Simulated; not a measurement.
# Run report: SiNH4ClO, molecular dynamics (part 1 of 5)

The run: molecular dynamics of SiNH4ClO. Method and program: RKS PBE0-D4/cc-pVDZ.

It belongs to a series of runs on one base structure; here: dynamics from the start. Figures and captions count atoms from 1; the log counts them from 0 in places.

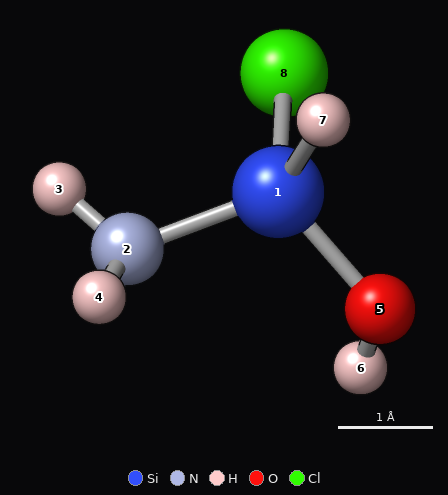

*The input geometry (ball-and-stick view, seen at a tilt; atoms are numbered from 1 in the order of the input).*

Bond lengths as drawn: Cl–Si 2.09 Å, H–N 1.02 Å, H–O 0.97 Å, H–Si 1.49 Å, N–Si 1.73 Å and O–Si 1.67 Å.

The input:
```yaml
crystal:
  periodic: [false, false, false]
  atoms:
    - { symbol: Si, position_ang: [0.004402, -0.013867, 0.027648] }
    - { symbol: "N", position_ang: [0.153389, -0.208236, 1.740099] }
    - { symbol: H, position_ang: [-0.669434, -0.539824, 2.235725] }
    - { symbol: H, position_ang: [0.590991, 0.549659, 2.257978] }
    - { symbol: O, position_ang: [1.503193, -0.101078, -0.698904] }
    - { symbol: H, position_ang: [2.03644, -0.851168, -0.405545] }
    - { symbol: H, position_ang: [-0.578202, 1.243484, -0.513064] }
    - { symbol: Cl, position_ang: [-1.246879, -1.577772, -0.554938] }
basis:
  gaussian: { orbitals: cc-pVDZ }
hamiltonian:
  xc: pbe0
  dispersion: d4
md:
  timestep: 0.5
  n_steps: 300
  ensemble: nve
  temperature: 700.0
  initial_velocities: maxwell_boltzmann
  seed: 169736
  masses: [{ species: H, mass: 2.014 }]
```

Hardware: 2 threads of Intel Xeon (Granite Rapids), 32 GiB of memory available, shared host.

Run as:
```bash
dft run input.yaml --threads 2 --pin off --max-ram 3072MiB --backend cpu --events-out ev --progress --plain --runs-dir out
```

What the program printed:
```
Engine: dft, x86_64-unknown-linux-gnu
Functional definition: PBE0
  parameter a = 0.25
  parameter kappa = 0.804
  parameter beta = 0.06672455060314922
  exchange = (1 - a)*pbe_x(kappa = kappa, mu = beta*pi^2/3) + a*exact_x
  correlation = pbe_c(beta = beta)
911 factors; integrals over basis functions are off by at most 3.6e-4 eV
mean field evaluation 1: about -23987.3077 eV, gradient 6.3e1 eV
mean field evaluation 2: about -23978.7831 eV, gradient 8.9e1 eV
mean field evaluation 4: about -23994.5748 eV, gradient 3.4e0 eV
mean field evaluation 8: about -23994.6235 eV, gradient 2.3e-2 eV
mean field -23994.62346741 eV, -881.7861482873 hartree, gradient 1.8e-5 eV, S^2 0.000000; 0 other end points of the search recorded, 0 dependent functions left out
the calculation of the forces begins
reference -23994.62349091 eV, -881.7861491512 hartree; 25, 25 occupied and 59, 59 virtual orbitals, 911 factors
md step     0: t =     0.00 fs  T =   700.0 K  F+E_penalty+E_count = -23994.76783517 eV  E_kin = 0.542892 eV  conserved = -23994.22494317 eV  (25 SCF iters)
these checks for a lower state are left out or cut short: starts, cluster_reference, orbital_swaps, neighbouring_geometries, increment
911 factors; integrals over basis functions are off by at most 3.6e-4 eV
mean field evaluation 16: about -23994.5827 eV, gradient 1.2e0 eV
mean field -23994.61331436 eV, -881.7857751698 hartree, gradient 1.0e-5 eV, S^2 0.000000; 0 other end points of the search recorded, 0 dependent functions left out
the calculation of the forces begins
reference -23994.61333785 eV, -881.7857760328 hartree; 25, 25 occupied and 59, 59 virtual orbitals, 911 factors
md step     1: t =     0.50 fs  T =   687.1 K  F+E_penalty+E_count = -23994.75766717 eV  E_kin = 0.532862 eV  conserved = -23994.22480484 eV  (29 SCF iters)
[... from here on the SCF iterations and repeated set-up lines of each step are left out, up to the last step ...]
md step     2: t =     1.00 fs  T =   651.5 K  F+E_penalty+E_count = -23994.72968194 eV  E_kin = 0.505302 eV  conserved = -23994.22437957 eV  (29 SCF iters)
md step     3: t =     1.50 fs  T =   601.9 K  F+E_penalty+E_count = -23994.69060526 eV  E_kin = 0.466832 eV  conserved = -23994.22377351 eV  (29 SCF iters)
md step     4: t =     2.00 fs  T =   550.3 K  F+E_penalty+E_count = -23994.64993529 eV  E_kin = 0.426777 eV  conserved = -23994.22315789 eV  (29 SCF iters)
md step     5: t =     2.50 fs  T =   508.7 K  F+E_penalty+E_count = -23994.61727297 eV  E_kin = 0.394551 eV  conserved = -23994.22272224 eV  (29 SCF iters)
md step     6: t =     3.00 fs  T =   485.9 K  F+E_penalty+E_count = -23994.59941679 eV  E_kin = 0.376817 eV  conserved = -23994.22259941 eV  (29 SCF iters)
md step     7: t =     3.50 fs  T =   484.2 K  F+E_penalty+E_count = -23994.59833540 eV  E_kin = 0.375529 eV  conserved = -23994.22280602 eV  (30 SCF iters)
md step     8: t =     4.00 fs  T =   499.8 K  F+E_penalty+E_count = -23994.61088482 eV  E_kin = 0.387641 eV  conserved = -23994.22324338 eV  (30 SCF iters)
md step     9: t =     4.50 fs  T =   524.1 K  F+E_penalty+E_count = -23994.63026655 eV  E_kin = 0.406510 eV  conserved = -23994.22375699 eV  (30 SCF iters)
md step    10: t =     5.00 fs  T =   546.9 K  F+E_penalty+E_count = -23994.64837129 eV  E_kin = 0.424164 eV  conserved = -23994.22420760 eV  (30 SCF iters)
md step    11: t =     5.50 fs  T =   558.9 K  F+E_penalty+E_count = -23994.65796293 eV  E_kin = 0.433455 eV  conserved = -23994.22450833 eV  (29 SCF iters)
md step    12: t =     6.00 fs  T =   553.8 K  F+E_penalty+E_count = -23994.65412157 eV  E_kin = 0.429502 eV  conserved = -23994.22461997 eV  (29 SCF iters)
md step    13: t =     6.50 fs  T =   529.2 K  F+E_penalty+E_count = -23994.63495507 eV  E_kin = 0.410425 eV  conserved = -23994.22452978 eV  (29 SCF iters)
md step    14: t =     7.00 fs  T =   486.9 K  F+E_penalty+E_count = -23994.60184456 eV  E_kin = 0.377602 eV  conserved = -23994.22424236 eV  (29 SCF iters)
md step    15: t =     7.50 fs  T =   432.7 K  F+E_penalty+E_count = -23994.55934884 eV  E_kin = 0.335558 eV  conserved = -23994.22379094 eV  (30 SCF iters)
md step    16: t =     8.00 fs  T =   375.7 K  F+E_penalty+E_count = -23994.51460733 eV  E_kin = 0.291349 eV  conserved = -23994.22325852 eV  (30 SCF iters)
md step    17: t =     8.50 fs  T =   326.5 K  F+E_penalty+E_count = -23994.47597014 eV  E_kin = 0.253189 eV  conserved = -23994.22278073 eV  (26 SCF iters)
md step    18: t =     9.00 fs  T =   294.4 K  F+E_penalty+E_count = -23994.45086471 eV  E_kin = 0.228356 eV  conserved = -23994.22250893 eV  (30 SCF iters)
md step    19: t =     9.50 fs  T =   284.9 K  F+E_penalty+E_count = -23994.44347821 eV  E_kin = 0.220935 eV  conserved = -23994.22254367 eV  (30 SCF iters)
md step    20: t =    10.00 fs  T =   297.0 K  F+E_penalty+E_count = -23994.45324385 eV  E_kin = 0.230363 eV  conserved = -23994.22288127 eV  (30 SCF iters)
md step    21: t =    10.50 fs  T =   324.3 K  F+E_penalty+E_count = -23994.47490630 eV  E_kin = 0.251491 eV  conserved = -23994.22341488 eV  (30 SCF iters)
md step    22: t =    11.00 fs  T =   356.1 K  F+E_penalty+E_count = -23994.50015437 eV  E_kin = 0.276167 eV  conserved = -23994.22398695 eV  (29 SCF iters)
md step    23: t =    11.50 fs  T =   381.2 K  F+E_penalty+E_count = -23994.52005900 eV  E_kin = 0.295608 eV  conserved = -23994.22445097 eV  (29 SCF iters)
md step    24: t =    12.00 fs  T =   390.3 K  F+E_penalty+E_count = -23994.52739242 eV  E_kin = 0.302687 eV  conserved = -23994.22470520 eV  (29 SCF iters)
md step    25: t =    12.50 fs  T =   378.5 K  F+E_penalty+E_count = -23994.51828091 eV  E_kin = 0.293585 eV  conserved = -23994.22469622 eV  (30 SCF iters)
md step    26: t =    13.00 fs  T =   346.4 K  F+E_penalty+E_count = -23994.49307849 eV  E_kin = 0.268664 eV  conserved = -23994.22441495 eV  (30 SCF iters)
md step    27: t =    13.50 fs  T =   299.9 K  F+E_penalty+E_count = -23994.45648041 eV  E_kin = 0.232576 eV  conserved = -23994.22390474 eV  (30 SCF iters)
md step    28: t =    14.00 fs  T =   249.5 K  F+E_penalty+E_count = -23994.41675685 eV  E_kin = 0.193480 eV  conserved = -23994.22327729 eV  (30 SCF iters)
md step    29: t =    14.50 fs  T =   207.9 K  F+E_penalty+E_count = -23994.38391447 eV  E_kin = 0.161205 eV  conserved = -23994.22270917 eV  (30 SCF iters)
md step    30: t =    15.00 fs  T =   186.3 K  F+E_penalty+E_count = -23994.36691365 eV  E_kin = 0.144523 eV  conserved = -23994.22239081 eV  (24 SCF iters)
md step    31: t =    15.50 fs  T =   191.2 K  F+E_penalty+E_count = -23994.37074324 eV  E_kin = 0.148302 eV  conserved = -23994.22244097 eV  (24 SCF iters)
md step    32: t =    16.00 fs  T =   221.5 K  F+E_penalty+E_count = -23994.39462111 eV  E_kin = 0.171778 eV  conserved = -23994.22284286 eV  (24 SCF iters)
md step    33: t =    16.50 fs  T =   269.2 K  F+E_penalty+E_count = -23994.43224719 eV  E_kin = 0.208793 eV  conserved = -23994.22345405 eV  (30 SCF iters)
md step    34: t =    17.00 fs  T =   322.2 K  F+E_penalty+E_count = -23994.47396824 eV  E_kin = 0.249887 eV  conserved = -23994.22408097 eV  (29 SCF iters)
md step    35: t =    17.50 fs  T =   367.7 K  F+E_penalty+E_count = -23994.50976974 eV  E_kin = 0.285211 eV  conserved = -23994.22455914 eV  (29 SCF iters)
md step    36: t =    18.00 fs  T =   396.0 K  F+E_penalty+E_count = -23994.53189504 eV  E_kin = 0.307104 eV  conserved = -23994.22479071 eV  (26 SCF iters)
md step    37: t =    18.50 fs  T =   401.9 K  F+E_penalty+E_count = -23994.53647173 eV  E_kin = 0.311730 eV  conserved = -23994.22474151 eV  (28 SCF iters)
md step    38: t =    19.00 fs  T =   386.4 K  F+E_penalty+E_count = -23994.52412014 eV  E_kin = 0.299693 eV  conserved = -23994.22442761 eV  (28 SCF iters)
md step    39: t =    19.50 fs  T =   355.6 K  F+E_penalty+E_count = -23994.49970336 eV  E_kin = 0.275789 eV  conserved = -23994.22391467 eV  (30 SCF iters)
md step    40: t =    20.00 fs  T =   319.7 K  F+E_penalty+E_count = -23994.47124423 eV  E_kin = 0.247921 eV  conserved = -23994.22332314 eV  (30 SCF iters)
md step    41: t =    20.50 fs  T =   290.3 K  F+E_penalty+E_count = -23994.44798219 eV  E_kin = 0.225167 eV  conserved = -23994.22281484 eV  (30 SCF iters)
md step    42: t =    21.00 fs  T =   277.6 K  F+E_penalty+E_count = -23994.43783230 eV  E_kin = 0.215289 eV  conserved = -23994.22254371 eV  (30 SCF iters)
md step    43: t =    21.50 fs  T =   286.8 K  F+E_penalty+E_count = -23994.44501095 eV  E_kin = 0.222421 eV  conserved = -23994.22258977 eV  (24 SCF iters)
md step    44: t =    22.00 fs  T =   317.0 K  F+E_penalty+E_count = -23994.46880499 eV  E_kin = 0.245883 eV  conserved = -23994.22292245 eV  (30 SCF iters)
md step    45: t =    22.50 fs  T =   361.8 K  F+E_penalty+E_count = -23994.50401970 eV  E_kin = 0.280597 eV  conserved = -23994.22342263 eV  (30 SCF iters)
md step    46: t =    23.00 fs  T =   411.1 K  F+E_penalty+E_count = -23994.54278806 eV  E_kin = 0.318843 eV  conserved = -23994.22394472 eV  (30 SCF iters)
md step    47: t =    23.50 fs  T =   454.5 K  F+E_penalty+E_count = -23994.57683608 eV  E_kin = 0.352465 eV  conserved = -23994.22437125 eV  (30 SCF iters)
md step    48: t =    24.00 fs  T =   483.2 K  F+E_penalty+E_count = -23994.59937585 eV  E_kin = 0.374745 eV  conserved = -23994.22463128 eV  (30 SCF iters)
md step    49: t =    24.50 fs  T =   492.1 K  F+E_penalty+E_count = -23994.60630783 eV  E_kin = 0.381620 eV  conserved = -23994.22468831 eV  (30 SCF iters)
md step    50: t =    25.00 fs  T =   480.1 K  F+E_penalty+E_count = -23994.59685507 eV  E_kin = 0.372329 eV  conserved = -23994.22452575 eV  (30 SCF iters)
md step    51: t =    25.50 fs  T =   450.9 K  F+E_penalty+E_count = -23994.57381646 eV  E_kin = 0.349667 eV  conserved = -23994.22414920 eV  (30 SCF iters)
md step    52: t =    26.00 fs  T =   412.3 K  F+E_penalty+E_count = -23994.54338347 eV  E_kin = 0.319771 eV  conserved = -23994.22361292 eV  (30 SCF iters)
md step    53: t =    26.50 fs  T =   375.4 K  F+E_penalty+E_count = -23994.51417592 eV  E_kin = 0.291134 eV  conserved = -23994.22304153 eV  (30 SCF iters)
md step    54: t =    27.00 fs  T =   351.5 K  F+E_penalty+E_count = -23994.49521863 eV  E_kin = 0.272602 eV  conserved = -23994.22261653 eV  (26 SCF iters)
md step    55: t =    27.50 fs  T =   348.9 K  F+E_penalty+E_count = -23994.49313221 eV  E_kin = 0.270626 eV  conserved = -23994.22250662 eV  (24 SCF iters)
md step    56: t =    28.00 fs  T =   369.8 K  F+E_penalty+E_count = -23994.50959056 eV  E_kin = 0.286814 eV  conserved = -23994.22277663 eV  (30 SCF iters)
md step    57: t =    28.50 fs  T =   408.8 K  F+E_penalty+E_count = -23994.54037147 eV  E_kin = 0.317029 eV  conserved = -23994.22334260 eV  (30 SCF iters)
md step    58: t =    29.00 fs  T =   454.7 K  F+E_penalty+E_count = -23994.57664047 eV  E_kin = 0.352628 eV  conserved = -23994.22401240 eV  (29 SCF iters)
md step    59: t =    29.50 fs  T =   494.2 K  F+E_penalty+E_count = -23994.60789033 eV  E_kin = 0.383316 eV  conserved = -23994.22457444 eV  (29 SCF iters)
md step    60: t =    30.00 fs  T =   516.2 K  F+E_penalty+E_count = -23994.62521721 eV  E_kin = 0.400342 eV  conserved = -23994.22487473 eV  (29 SCF iters)
md step    61: t =    30.50 fs  T =   514.4 K  F+E_penalty+E_count = -23994.62377096 eV  E_kin = 0.398925 eV  conserved = -23994.22484558 eV  (28 SCF iters)
md step    62: t =    31.00 fs  T =   489.2 K  F+E_penalty+E_count = -23994.60387492 eV  E_kin = 0.379371 eV  conserved = -23994.22450343 eV  (29 SCF iters)
md step    63: t =    31.50 fs  T =   447.2 K  F+E_penalty+E_count = -23994.57079207 eV  E_kin = 0.346852 eV  conserved = -23994.22394005 eV  (29 SCF iters)
md step    64: t =    32.00 fs  T =   399.7 K  F+E_penalty+E_count = -23994.53326908 eV  E_kin = 0.309959 eV  conserved = -23994.22330986 eV  (29 SCF iters)
md step    65: t =    32.50 fs  T =   358.8 K  F+E_penalty+E_count = -23994.50110192 eV  E_kin = 0.278306 eV  conserved = -23994.22279546 eV  (30 SCF iters)
md step    66: t =    33.00 fs  T =   334.9 K  F+E_penalty+E_count = -23994.48229298 eV  E_kin = 0.259747 eV  conserved = -23994.22254623 eV  (30 SCF iters)
md step    67: t =    33.50 fs  T =   332.8 K  F+E_penalty+E_count = -23994.48074374 eV  E_kin = 0.258127 eV  conserved = -23994.22261668 eV  (24 SCF iters)
md step    68: t =    34.00 fs  T =   351.3 K  F+E_penalty+E_count = -23994.49539556 eV  E_kin = 0.272447 eV  conserved = -23994.22294832 eV  (29 SCF iters)
md step    69: t =    34.50 fs  T =   383.8 K  F+E_penalty+E_count = -23994.52108530 eV  E_kin = 0.297675 eV  conserved = -23994.22341029 eV  (30 SCF iters)
md step    70: t =    35.00 fs  T =   421.2 K  F+E_penalty+E_count = -23994.55053022 eV  E_kin = 0.326664 eV  conserved = -23994.22386657 eV  (30 SCF iters)
md step    71: t =    35.50 fs  T =   454.2 K  F+E_penalty+E_count = -23994.57645026 eV  E_kin = 0.352226 eV  conserved = -23994.22422411 eV  (30 SCF iters)
md step    72: t =    36.00 fs  T =   475.3 K  F+E_penalty+E_count = -23994.59309244 eV  E_kin = 0.368652 eV  conserved = -23994.22444030 eV  (30 SCF iters)
md step    73: t =    36.50 fs  T =   480.3 K  F+E_penalty+E_count = -23994.59700069 eV  E_kin = 0.372499 eV  conserved = -23994.22450216 eV  (26 SCF iters)
md step    74: t =    37.00 fs  T =   467.9 K  F+E_penalty+E_count = -23994.58729783 eV  E_kin = 0.362895 eV  conserved = -23994.22440324 eV  (29 SCF iters)
md step    75: t =    37.50 fs  T =   440.5 K  F+E_penalty+E_count = -23994.56579817 eV  E_kin = 0.341660 eV  conserved = -23994.22413854 eV  (30 SCF iters)
md step    76: t =    38.00 fs  T =   404.0 K  F+E_penalty+E_count = -23994.53701578 eV  E_kin = 0.313292 eV  conserved = -23994.22372404 eV  (30 SCF iters)
md step    77: t =    38.50 fs  T =   366.9 K  F+E_penalty+E_count = -23994.50779105 eV  E_kin = 0.284563 eV  conserved = -23994.22322853 eV  (30 SCF iters)
md step    78: t =    39.00 fs  T =   339.5 K  F+E_penalty+E_count = -23994.48610510 eV  E_kin = 0.263319 eV  conserved = -23994.22278632 eV  (30 SCF iters)
md step    79: t =    39.50 fs  T =   330.6 K  F+E_penalty+E_count = -23994.47893964 eV  E_kin = 0.256375 eV  conserved = -23994.22256431 eV  (24 SCF iters)
md step    80: t =    40.00 fs  T =   344.3 K  F+E_penalty+E_count = -23994.48972793 eV  E_kin = 0.267046 eV  conserved = -23994.22268176 eV  (24 SCF iters)
md step    81: t =    40.50 fs  T =   378.4 K  F+E_penalty+E_count = -23994.51658593 eV  E_kin = 0.293452 eV  conserved = -23994.22313369 eV  (30 SCF iters)
md step    82: t =    41.00 fs  T =   423.8 K  F+E_penalty+E_count = -23994.55243098 eV  E_kin = 0.328653 eV  conserved = -23994.22377834 eV  (30 SCF iters)
md step    83: t =    41.50 fs  T =   467.7 K  F+E_penalty+E_count = -23994.58716089 eV  E_kin = 0.362761 eV  conserved = -23994.22440012 eV  (30 SCF iters)
md step    84: t =    42.00 fs  T =   497.9 K  F+E_penalty+E_count = -23994.61096716 eV  E_kin = 0.386166 eV  conserved = -23994.22480149 eV  (30 SCF iters)
md step    85: t =    42.50 fs  T =   506.1 K  F+E_penalty+E_count = -23994.61741577 eV  E_kin = 0.392548 eV  conserved = -23994.22486744 eV  (29 SCF iters)
md step    86: t =    43.00 fs  T =   490.9 K  F+E_penalty+E_count = -23994.60527460 eV  E_kin = 0.380685 eV  conserved = -23994.22458991 eV  (29 SCF iters)
md step    87: t =    43.50 fs  T =   457.2 K  F+E_penalty+E_count = -23994.57867405 eV  E_kin = 0.354612 eV  conserved = -23994.22406251 eV  (30 SCF iters)
md step    88: t =    44.00 fs  T =   415.5 K  F+E_penalty+E_count = -23994.54566277 eV  E_kin = 0.322209 eV  conserved = -23994.22345426 eV  (30 SCF iters)
md step    89: t =    44.50 fs  T =   377.3 K  F+E_penalty+E_count = -23994.51558343 eV  E_kin = 0.292624 eV  conserved = -23994.22295894 eV  (30 SCF iters)
md step    90: t =    45.00 fs  T =   352.5 K  F+E_penalty+E_count = -23994.49608328 eV  E_kin = 0.273360 eV  conserved = -23994.22272290 eV  (29 SCF iters)
md step    91: t =    45.50 fs  T =   345.6 K  F+E_penalty+E_count = -23994.49085301 eV  E_kin = 0.268066 eV  conserved = -23994.22278663 eV  (26 SCF iters)
md step    92: t =    46.00 fs  T =   355.7 K  F+E_penalty+E_count = -23994.49896766 eV  E_kin = 0.275890 eV  conserved = -23994.22307802 eV  (30 SCF iters)
md step    93: t =    46.50 fs  T =   377.1 K  F+E_penalty+E_count = -23994.51593231 eV  E_kin = 0.292469 eV  conserved = -23994.22346340 eV  (30 SCF iters)
md step    94: t =    47.00 fs  T =   402.1 K  F+E_penalty+E_count = -23994.53569245 eV  E_kin = 0.311874 eV  conserved = -23994.22381796 eV  (30 SCF iters)
md step    95: t =    47.50 fs  T =   423.6 K  F+E_penalty+E_count = -23994.55256966 eV  E_kin = 0.328499 eV  conserved = -23994.22407048 eV  (30 SCF iters)
md step    96: t =    48.00 fs  T =   436.1 K  F+E_penalty+E_count = -23994.56243467 eV  E_kin = 0.338229 eV  conserved = -23994.22420572 eV  (30 SCF iters)
md step    97: t =    48.50 fs  T =   436.8 K  F+E_penalty+E_count = -23994.56303920 eV  E_kin = 0.338800 eV  conserved = -23994.22423956 eV  (29 SCF iters)
md step    98: t =    49.00 fs  T =   425.1 K  F+E_penalty+E_count = -23994.55384844 eV  E_kin = 0.329659 eV  conserved = -23994.22418954 eV  (29 SCF iters)
md step    99: t =    49.50 fs  T =   402.0 K  F+E_penalty+E_count = -23994.53579945 eV  E_kin = 0.311740 eV  conserved = -23994.22405943 eV  (29 SCF iters)
md step   100: t =    50.00 fs  T =   370.5 K  F+E_penalty+E_count = -23994.51122462 eV  E_kin = 0.287383 eV  conserved = -23994.22384145 eV  (30 SCF iters)
md step   101: t =    50.50 fs  T =   335.7 K  F+E_penalty+E_count = -23994.48389381 eV  E_kin = 0.260355 eV  conserved = -23994.22353906 eV  (30 SCF iters)
md step   102: t =    51.00 fs  T =   303.9 K  F+E_penalty+E_count = -23994.45885445 eV  E_kin = 0.235659 eV  conserved = -23994.22319522 eV  (30 SCF iters)
md step   103: t =    51.50 fs  T =   282.1 K  F+E_penalty+E_count = -23994.44167096 eV  E_kin = 0.218765 eV  conserved = -23994.22290562 eV  (30 SCF iters)
md step   104: t =    52.00 fs  T =   276.1 K  F+E_penalty+E_count = -23994.43690772 eV  E_kin = 0.214113 eV  conserved = -23994.22279433 eV  (24 SCF iters)
md step   105: t =    52.50 fs  T =   287.9 K  F+E_penalty+E_count = -23994.44625174 eV  E_kin = 0.223300 eV  conserved = -23994.22295165 eV  (30 SCF iters)
md step   106: t =    53.00 fs  T =   314.4 K  F+E_penalty+E_count = -23994.46720042 eV  E_kin = 0.243831 eV  conserved = -23994.22336940 eV  (30 SCF iters)
md step   107: t =    53.50 fs  T =   347.3 K  F+E_penalty+E_count = -23994.49324744 eV  E_kin = 0.269325 eV  conserved = -23994.22392290 eV  (30 SCF iters)
md step   108: t =    54.00 fs  T =   375.7 K  F+E_penalty+E_count = -23994.51581217 eV  E_kin = 0.291394 eV  conserved = -23994.22441794 eV  (29 SCF iters)
md step   109: t =    54.50 fs  T =   390.1 K  F+E_penalty+E_count = -23994.52720802 eV  E_kin = 0.302534 eV  conserved = -23994.22467433 eV  (26 SCF iters)
md step   110: t =    55.00 fs  T =   385.3 K  F+E_penalty+E_count = -23994.52339560 eV  E_kin = 0.298794 eV  conserved = -23994.22460138 eV  (29 SCF iters)
md step   111: t =    55.50 fs  T =   362.5 K  F+E_penalty+E_count = -23994.50538135 eV  E_kin = 0.281149 eV  conserved = -23994.22423210 eV  (29 SCF iters)
md step   112: t =    56.00 fs  T =   328.8 K  F+E_penalty+E_count = -23994.47871766 eV  E_kin = 0.255007 eV  conserved = -23994.22371086 eV  (29 SCF iters)
md step   113: t =    56.50 fs  T =   294.1 K  F+E_penalty+E_count = -23994.45130999 eV  E_kin = 0.228078 eV  conserved = -23994.22323238 eV  (30 SCF iters)
md step   114: t =    57.00 fs  T =   267.5 K  F+E_penalty+E_count = -23994.43045337 eV  E_kin = 0.207496 eV  conserved = -23994.22295711 eV  (30 SCF iters)
md step   115: t =    57.50 fs  T =   254.6 K  F+E_penalty+E_count = -23994.42038201 eV  E_kin = 0.197439 eV  conserved = -23994.22294283 eV  (30 SCF iters)
md step   116: t =    58.00 fs  T =   255.6 K  F+E_penalty+E_count = -23994.42134777 eV  E_kin = 0.198213 eV  conserved = -23994.22313508 eV  (30 SCF iters)
md step   117: t =    58.50 fs  T =   266.9 K  F+E_penalty+E_count = -23994.43038535 eV  E_kin = 0.206969 eV  conserved = -23994.22341657 eV  (30 SCF iters)
md step   118: t =    59.00 fs  T =   282.9 K  F+E_penalty+E_count = -23994.44305703 eV  E_kin = 0.219382 eV  conserved = -23994.22367531 eV  (30 SCF iters)
md step   119: t =    59.50 fs  T =   298.3 K  F+E_penalty+E_count = -23994.45517309 eV  E_kin = 0.231325 eV  conserved = -23994.22384816 eV  (30 SCF iters)
```

Run time: the PBE0-D4/cc-pVDZ dynamics run behind this (8 atoms in its input) took 6.3 min on 2 threads of Intel Xeon 6975P-C (Granite Rapids). The machine was shared, so the time is rough. The program was a development build.
